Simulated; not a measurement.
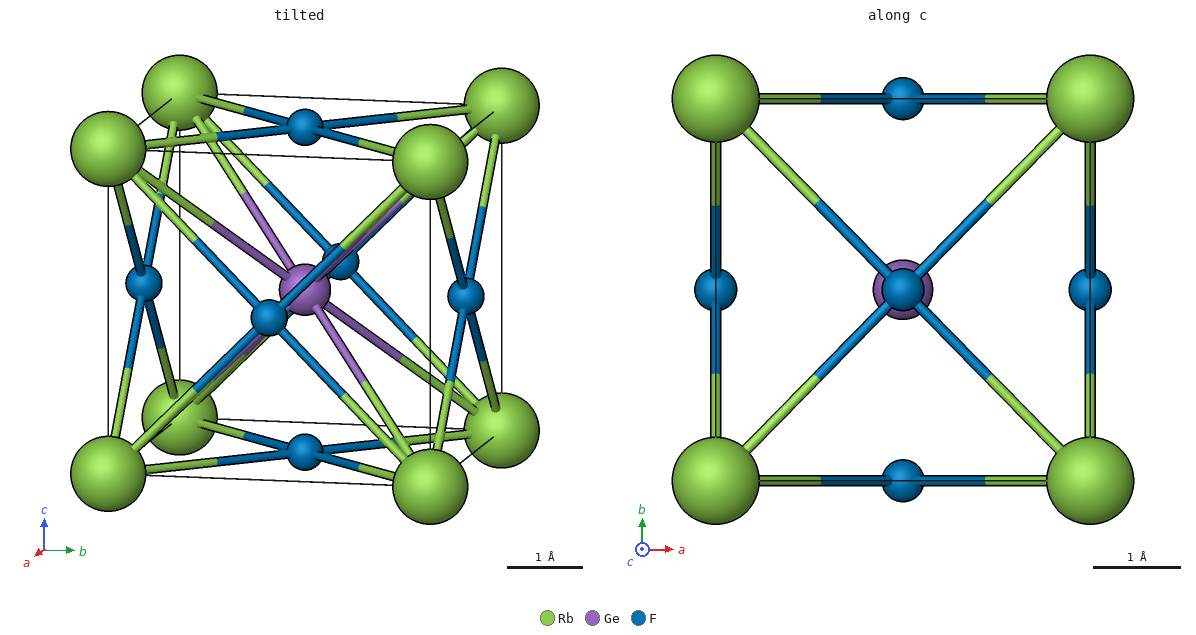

The crystal in a ball-and-stick representation, seen slightly off an axis and along the c axis. The wireframe shows the unit cell.

RbGeF$_{3}$, a = 4.336 Å, b = 4.424 Å, c = 4.424 Å, α = 90.00°, β = 90.00°, γ = 90.00°. Strictly the space group is P4/mmm (No. 123, within 0.01 Å). It is a distorted form of a primitive cubic structure, space group Pm-3m (No. 221) within 0.25 Å: cubic perovskite. It goes back to a structure type filled with these elements by a generator (whether the compound takes this form wasn't checked). The cell was then strained or its atoms displaced on purpose. It went into a calculation with the program.

This one geometry was computed with an electronic-structure code (DFT, plane waves, PAW) at three levels of theory: HSE06, r2SCAN and PBE. It was relaxed with r2SCAN and then strained.

Which level gives the highest pressure at this volume, and what does that say about its equilibrium volume?

Highest: PBE (3.8 GPa), which points to the largest equilibrium volume. Lowest, with the smallest volume: r2SCAN (1.3 GPa). Levels within 0.5 GPa of each other can't be told apart.

How does the band gap change with the level of theory?

PBE: a gap of 1.66 eV, direct; r2SCAN: a gap of 1.90 eV, direct; HSE06: a gap of 2.56 eV, direct.

Collect the results in a table.

| level | cutoff (eV) | k-mesh of the run's cell | gap (eV) | pressure (GPa) |
| --- | --- | --- | --- | --- |
| HSE06 | 420 | 4×4×4 | 2.56 | 2.6 |
| r2SCAN | 500 | 6×6×6 | 1.90 | 1.3 |
| PBE | 420 | 6×6×6 | 1.66 | 3.8 |

Gaps are taken on the k-mesh, the band path or extra points of each run.

Wall time of the runs with 5 atoms in the input: PBE single point, 1.9 s; r2SCAN single point, 4.2 s; HSE06 single point, 37 s. They ran on 2 threads of Intel Xeon 6975P-C (Granite Rapids). Launch command: `dft run input.yaml --threads 2 --pin off --max-ram 2211MiB --backend cpu --events-out ev --progress --plain --runs-dir out`. Each time covers all that its run computed. The hosts were shared, so the times are rough. The program was a development build.
